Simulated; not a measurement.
# UHSE06/cc-pVDZ run of HS (SMILES [SH])

What is the electronic atomisation energy of HS at UHSE06/cc-pVDZ? 

Program for the calculation: unnamed code.

55 further runs of the same task are left out: 2 that didn't finish, 53 set aside as unsound or not needed.

## (1) The system as given

HS: 2 atoms, total charge 0, spin state doublet. As SMILES, `[SH]`. Geometry: relaxed at PBE0-D4/def2-TZVP.

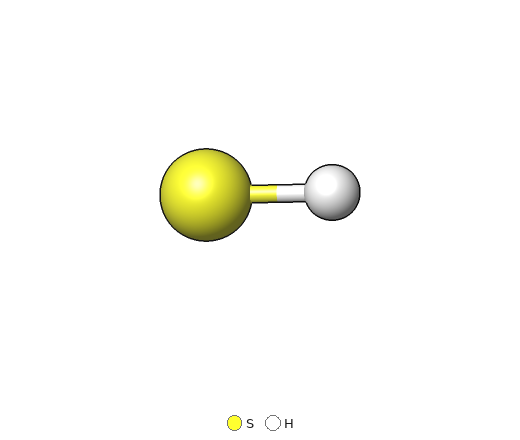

Viewed from a chosen angle; sulfur yellow, hydrogen white.

## (2) A single-point energy at UHSE06/cc-pVDZ

Contents of molecule.yaml:

```yaml
crystal:
  periodic: [false, false, false]
  atoms:
    - {symbol: S, position_ang: [0.574560, -0.187810, 0.295460]}
    - {symbol: H, position_ang: [-0.574560, 0.187810, -0.295460]}
basis:
  gaussian:
    orbitals: cc-pVDZ
magnetization:
  spin_polarized: true
  initial_magnetization: 1
hamiltonian:
  xc: {name: HSE06}
accuracy: high
```

The run is started by

```sh
dft run molecule.yaml --threads 1 --pin off --max-ram 3480MiB --events-out events.jsonl --progress --plain --runs-dir runs
```

Log:

```text
Warning: RAYON_NUM_THREADS=1 ignored (pool sized by the plan → 1); use --threads N
Functional definition: HSE06
  name "HSE06"
  parameter a = 0.25
  parameter omega = 0.11/bohr
  exchange = pbe_x - a*pbe_x_sr(omega) + a*exact_x_sr(omega)
  correlation = pbe_c
415 factors; integrals over basis functions are off by at most 3.0e-9 eV
50 factors; integrals over basis functions are off by at most 1.2e-9 eV
mean field evaluation 1: about -10846.1347 eV, gradient 4.6e0 eV
mean field evaluation 2: about -10846.2399 eV, gradient 2.7e0 eV
mean field evaluation 4: about -10846.2809 eV, gradient 3.7e-1 eV
mean field evaluation 8: about -10846.3151 eV, gradient 3.8e-3 eV
mean field evaluation 16: about -10846.3151 eV, gradient 7.1e-7 eV
mean field -10846.31508506 eV, -398.5947274796 hartree, gradient 9.5e-8 eV, S^2 0.753506; 0 other end points of the search recorded, 0 dependent functions left out
reference -10846.31508683 eV, -398.5947275445 hartree; 9, 8 occupied and 14, 15 virtual orbitals, 415 factors
Total energy: -10846.31508683 eV, -398.5947275445 hartree
```

It took 1.6 s on 1 thread of Arm Neoverse V1, shared host; peak memory 0.092 GiB.

## (3) The H atom, same level

Contents of job.yaml:

```yaml
crystal:
  periodic: [false, false, false]
  atoms:
    - symbol: H
      position_ang: [0.000000, 0.000000, 0.000000]
basis:
  gaussian:
    orbitals: cc-pVDZ
magnetization:
  spin_polarized: true
  initial_magnetization: 1
accuracy: high
hamiltonian:
  xc: hse06
```

Run the same way, it converges to -0.50000 Eh (log not shown).

## (4) The S atom at the same level

Contents of input.yaml:

```yaml
basis:
  gaussian:
    orbitals: cc-pVDZ
crystal:
  periodic: [false, false, false]
  atoms:
    - {symbol: S, position_ang: [0.000000, 0.000000, 0.000000]}
magnetization:
  spin_polarized: true
  initial_magnetization: 2
accuracy: high
hamiltonian:
  xc: hse06
```

Run the same way, it converges to -397.96034 Eh (log not shown).

## (5) Outcome

Level: UHSE06/cc-pVDZ.

| quantity | value |
| --- | --- |
| molecule: total energy | -398.59473 Eh |
| molecule: ⟨S²⟩ | 0.754 |
| H atom: total energy | -0.50000 Eh |
| H atom: ⟨S²⟩ | 0.750 |
| S atom: total energy | -397.96034 Eh |
| S atom: ⟨S²⟩ | 2.003 |
| electronic atomisation energy | 3.657 eV |

**Reading.** Taking the molecule apart into free atoms costs 3.66 eV (84 kcal/mol), before zero-point energy and without spin-orbit coupling.
